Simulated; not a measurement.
# C2H6BF3O (SMILES C[O+](C)[B-](F)(F)F): what the fields show

```xyz
13

C     0.8247    0.6042    0.9800
O     0.3593   -0.0946   -0.1786
C    -0.1223   -1.4077    0.1231
B    -0.6528    0.8068   -1.1758
F     0.0815    1.9193   -1.4113
F    -1.7594    1.0021   -0.4076
F    -0.8319   -0.0172   -2.2348
H     0.0057    0.7338    1.6910
H     1.1878    1.5697    0.6408
H     1.6344    0.0270    1.4273
H     0.6906   -1.9766    0.5750
H    -0.9737   -1.3449    0.8045
H    -0.4236   -1.8567   -0.8186
```

Geometry: PBE0-D4/def2-TZVP.

All numbers below come from an electronic-structure code, RKS PBE0-D4/def2-TZVPP.

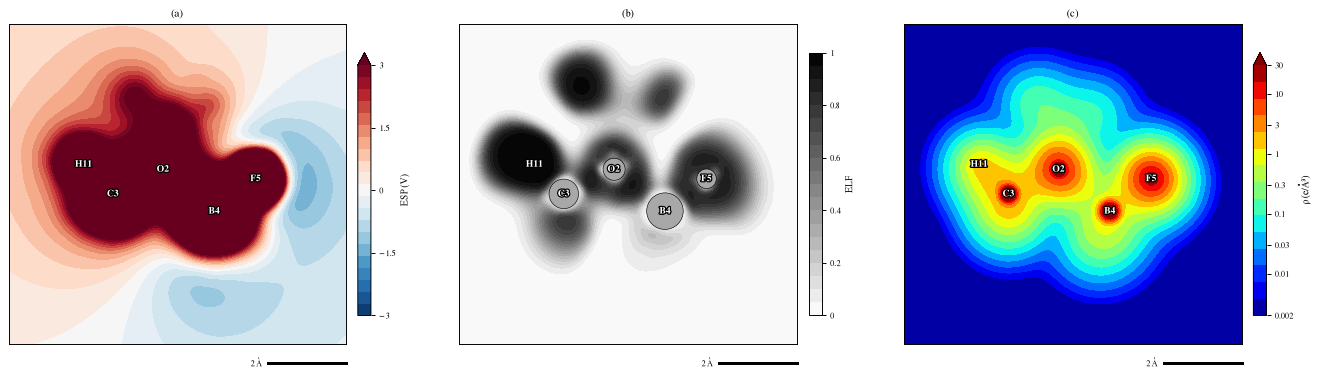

Figure 1. (a) molecular electrostatic potential; (b) electron localisation function; (c) electron density on the plane of atoms C3, O2 and B4. Grey discs cover the atomic cores in the ELF map.

Read the bonding off the picture.

The section cuts through O, C, B, F and H sites. B–F (1.35 Å): ρ at the midpoint is about 2.1 e/Å³; the ELF peaks at about 0.85 between the atoms, as expected for a polar covalent bond. C–O (1.43 Å): the density is about 2 e/Å³ at the midpoint, with its minimum of 1.6 e/Å³ about 0.5 Å from C; the ELF peaks at about 0.90 between the atoms, as expected for a polar covalent bond. B–O (1.68 Å): the density is about 0.97 e/Å³ at the midpoint; the ELF peaks at about 0.90 between the atoms; a shared but strongly polarised pair. C–H (1.09 Å): ρ at the midpoint is about 2.1 e/Å³; the ELF climbs to about 1 towards the hydrogen, as it does in any bond to H: an ordinary covalent bond to hydrogen. The ELF also peaks beside F5, away from the bonds: lone-pair regions. In this plane, outside the dense part of the molecule, the potential is most negative (−1.4 V) near F5.

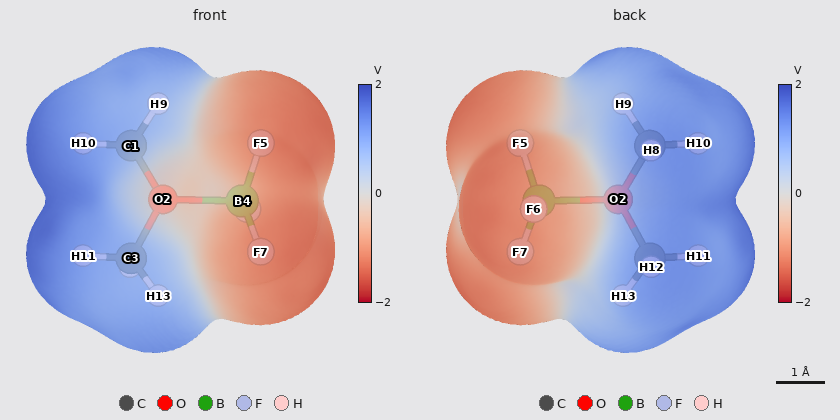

Figure 2. The molecular electrostatic potential painted on the density surface at 0.002 e/bohr³, seen from the front and from behind; the colour scale runs from red (negative) to blue (positive).

Describe the electrostatic potential map.

The most negative region (about −1.4 V) lies over F5, F6 and F7, the most positive (about +1.7 V) over H10 and H11.

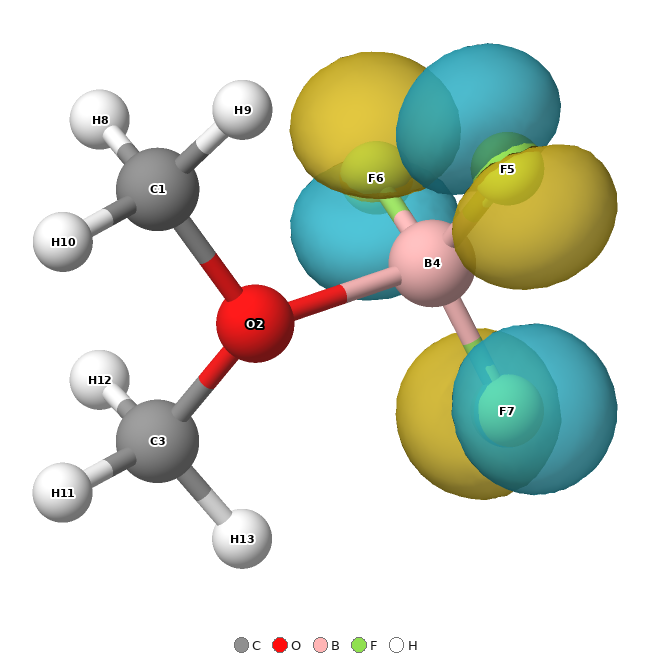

Figure 3. The HOMO−1 at ±0.15 Å⁻³ᐟ² (yellow and cyan are the two phases), seen at a tilt.

Where does this orbital lie, and at what energy?

By Hirshfeld shares it lies mainly on F6 (about 30 %), F5 (about 30 %) and F7 (about 30 %); largely a combination of lone pairs on F6, F5 and F7. Its energy is −10.47 eV.

Run time: the PBE0-D4/def2-TZVPP single point behind this (13 atoms in its input) took 4.5 s of wall time on 4 threads of Arm Neoverse V1. The command was `dft run in.yaml --threads 4 --pin off --events-out ev --progress --plain --max-ram 11315MiB`. The host was shared, so the time is rough. The program was a development build.
